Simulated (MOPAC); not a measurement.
# C7H6O (benzaldehyde) at PM7

What is the vertical ionisation energy of C7H6O (benzaldehyde) at PM7? 

Program for the calculation: MOPAC 23.2.5.

5 further runs of the same task are left out: 1 that didn't finish, 4 set aside as unsound or not needed.

### 1 The system as given

C7H6O has 14 atoms, charge 0, and is taken as a singlet. SMILES: `O=Cc1ccccc1`. The shape was relaxed beforehand at PM7. This is one conformer, not always the lowest.

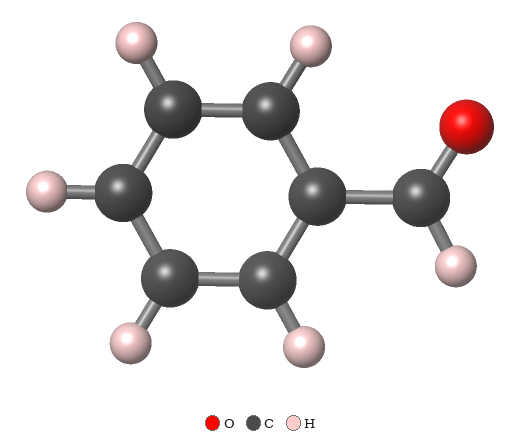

The structure, seen from a chosen angle (oxygen red, carbon dark grey, hydrogen pink).

### 2 The harmonic vibrations at PM7

Input file mol.mop:

```
PM7 FORCE THERMO AUX(PRECISION=9) THREADS=1
frequencies of C7H6O

O      1.355101 1    -1.720586 1     2.275421 1
C      1.262276 1    -0.575647 1     1.900672 1
C      0.469861 1    -0.205556 1     0.707856 1
C      0.391290 1     1.128860 1     0.303676 1
C     -0.357688 1     1.467398 1    -0.819957 1
C     -1.026544 1     0.474855 1    -1.537744 1
C     -0.947468 1    -0.856922 1    -1.134496 1
C     -0.198411 1    -1.198450 1    -0.010253 1
H      1.771914 1     0.230647 1     2.445358 1
H      0.912649 1     1.904892 1     0.862787 1
H     -0.422252 1     2.505554 1    -1.139450 1
H     -1.612348 1     0.743024 1    -2.416294 1
H     -1.469479 1    -1.629512 1    -1.696091 1
H     -0.127732 1    -2.239460 1     0.317317 1
```

The run is started by

```console
mopac mol.mop
```

mol.out:

```text
MOPAC v23.2.5
PM7 CALCULATION RESULTS
[...]
           Empirical Formula: C7 H6 O  =    14 atoms
      MOLECULAR POINT GROUP   :   Cs
[...]
 DIPOLE           X         Y         Z       TOTAL
 POINT-CHG.     3.079     0.821     0.002     3.186
 HYBRID        -0.133     0.085    -0.001     0.157
 SUM            2.946     0.906     0.002     3.082
          GRADIENT NORM =   0.04033
[...]
          ZERO POINT ENERGY      65.937 KCAL/MOL
[...]
 FREQUENCY            75.53         O  1 -- C  2         +34.3% (442.3%)      0.0%
[...]
 FREQUENCY           188.50         C  2 -- C  3         +23.7% (191.2%)      0.0%
[...]
 FREQUENCY          2748.74         C  4 -- H 10         +35.7% ( 60.5%)    100.0%
[...]
 FREQUENCY          2753.42         C  4 -- H 10         +46.1% ( 68.5%)    100.0%
[...]
 FREQUENCY          2760.49         C  7 -- H 13         +52.5% ( 73.2%)    100.0%
[...]
 FREQUENCY          2769.54         C  5 -- H 11         +38.1% ( 62.3%)    100.0%
[...]
   TEMP. (K)   PARTITION FUNCTION   H.O.F.    ENTHALPY  HEAT CAPACITY ENTROPY
                                   KCAL/MOL   CAL/MOLE    CAL/K/MOL  CAL/K/MOL
 298.00  VIB.     0.1733D+02                  2346.6458    18.0438    13.5427
         ROT.     0.2730D+06                   888.2803     2.9808    27.8552
         INT.     0.4730D+07                  3234.9261    21.0246    41.3979
         TRA.     0.1057D+28                  1480.4672     4.9680    39.8929
         TOT.                       -6.118    4715.3932    25.9926    81.2908
 200.00  VIB.     0.5037D+01                   942.2455    10.7601     7.9244
         ROT.     0.1501D+06                   596.1613     2.9808    26.6665
[...]
           FORCE CONSTANT IN CARTESIAN COORDINATES (Millidynes/A)
    ATOM   CHEMICAL       X               Y               Z
   NUMBER   SYMBOL  FORCE CONSTANT  FORCE CONSTANT  FORCE CONSTANT
      1       O       14.108459        1.069774        0.294142
      2       C       15.221659        7.266483        2.602093
      3       C       11.799028       11.070956        2.295954
      4       C       10.902718       10.253003        2.436016
      5       C        9.857293       11.267394        2.400464
      6       C       10.921307       10.172343        2.445027
      7       C       10.921578       10.182393        2.398171
      8       C        9.775435       11.307548        2.442590
      9       H        1.717906        3.162803        0.314702
     10       H        1.700207        3.484058        0.386688
[...]
 * JOB ENDED NORMALLY *
[...]
```

It took 0.52 s on 1 thread of Arm Neoverse N1, shared host.

### 3 The doublet cation: a single-point energy at PM7

Input file c7h6o.mop:

```
PM7 DISP 1SCF CHARGE=1 UHF DOUBLET AUX(PRECISION=6) THREADS=1
C7H6O

O      1.355101 +1    -1.720586 +1     2.275421 +1
C      1.262276 +1    -0.575647 +1     1.900672 +1
C      0.469861 +1    -0.205556 +1     0.707856 +1
C      0.391290 +1     1.128860 +1     0.303676 +1
C     -0.357688 +1     1.467398 +1    -0.819957 +1
C     -1.026544 +1     0.474855 +1    -1.537744 +1
C     -0.947468 +1    -0.856922 +1    -1.134496 +1
C     -0.198411 +1    -1.198450 +1    -0.010253 +1
H      1.771914 +1     0.230647 +1     2.445358 +1
H      0.912649 +1     1.904892 +1     0.862787 +1
H     -0.422252 +1     2.505554 +1    -1.139450 +1
H     -1.612348 +1     0.743024 +1    -2.416294 +1
H     -1.469479 +1    -1.629512 +1    -1.696091 +1
H     -0.127732 +1    -2.239460 +1     0.317317 +1
```

The run is started by

```console
mopac c7h6o.mop
```

c7h6o.out (excerpt; [...] marks lines left out):

```text
MOPAC v23.2.5
PM7 CALCULATION RESULTS
[...]
           Empirical Formula: C7 H6 O  =    14 atoms
      MOLECULAR POINT GROUP   :   Cs
[...]
     SCF FIELD WAS ACHIEVED
[...]
                              SUM =        218.67588 KCAL/MOL = FINAL HEAT OF FORMATION
          TOTAL ENERGY            =      -1225.66320 EV
          ELECTRONIC ENERGY       =      -5124.07333 EV
          CORE-CORE REPULSION     =       3898.41013 EV
          COSMO AREA              =        142.31 SQUARE ANGSTROMS
          COSMO VOLUME            =        134.81 CUBIC ANGSTROMS
          IONIZATION POTENTIAL    =         14.604137 EV
          ALPHA SOMO LUMO (EV)    =        -14.604 -6.573
          BETA  SOMO LUMO (EV)    =        -14.627 -9.305
          NO. OF ALPHA ELECTRONS  =         20
          NO. OF BETA  ELECTRONS  =         19
          MOLECULAR WEIGHT        =        106.1238         POINT GROUP:  Cs
[...]
                             CARTESIAN COORDINATES
   1    O        1.355101000    -1.720586000     2.275421000
[...]
              NET ATOMIC CHARGES AND DIPOLE CONTRIBUTIONS
  ATOM NO.   TYPE          CHARGE      No. of ELECS.   s-Pop       p-Pop
    1          O          -0.307571        6.3076     1.88505     4.42252
    2          C           0.301522        3.6985     1.13686     2.56162
    3          C          -0.221578        4.2216     1.09304     3.12854
    4          C           0.039050        3.9610     1.12101     2.83994
    5          C           0.047678        3.9523     1.12322     2.82910
    6          C          -0.182818        4.1828     1.09487     3.08795
    7          C           0.007590        3.9924     1.12019     2.87222
    8          C           0.107776        3.8922     1.13111     2.76112
    9          H           0.154955        0.8450     0.84504
   10          H           0.203258        0.7967     0.79674
   11          H           0.205095        0.7949     0.79490
   12          H           0.214874        0.7851     0.78513
[...]
 DIPOLE           X         Y         Z       TOTAL
 POINT-CHG.    -2.119     3.708    -3.766     5.694
 HYBRID        -0.153    -0.136    -0.188     0.278
 SUM           -2.272     3.572    -3.954     5.793
[...]
                    (S**2)  =    0.797689
[...]
 * JOB ENDED NORMALLY *
[...]
```

It took 0.06 s on 1 thread of Arm Neoverse N1, shared host.

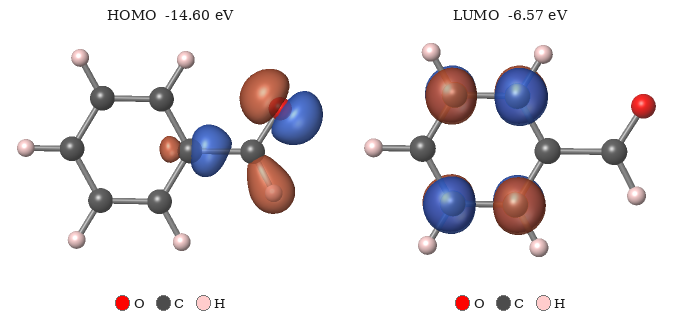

Frontier orbitals of this run (spin up), surfaces at ±0.2 Å^-3/2.

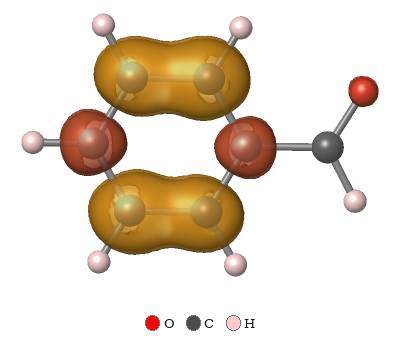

Spin density, surfaces at ±0.03 e/Å³.

### 4 What came out

Level: PM7.

```
                                          quantity           value
                     run 2, PM7: heat of formation   -6.1 kcal/mol
            run 2, PM7: lowest harmonic wavenumber         76 cm⁻¹
           run 2, PM7: highest harmonic wavenumber       2770 cm⁻¹
                     run 2, PM7: zero-point energy    275.9 kJ/mol
                      doublet cation: total energy    -45.04229 Eh
        doublet cation: HOMO energy (over α and β)       -14.60 eV
        doublet cation: LUMO energy (over α and β)        -9.30 eV
                 doublet cation: dispersion energy    -5.14 kJ/mol
                 doublet cation: heat of formation  218.7 kcal/mol
                              doublet cation: ⟨S²⟩           0.798
vertical ionisation energy (to the doublet cation)        9.748 eV
```

What this shows: Removing an electron at fixed nuclei costs 9.75 eV (225 kcal/mol). All 36 modes (run 2, PM7) are real, so the shape is a minimum at this level.
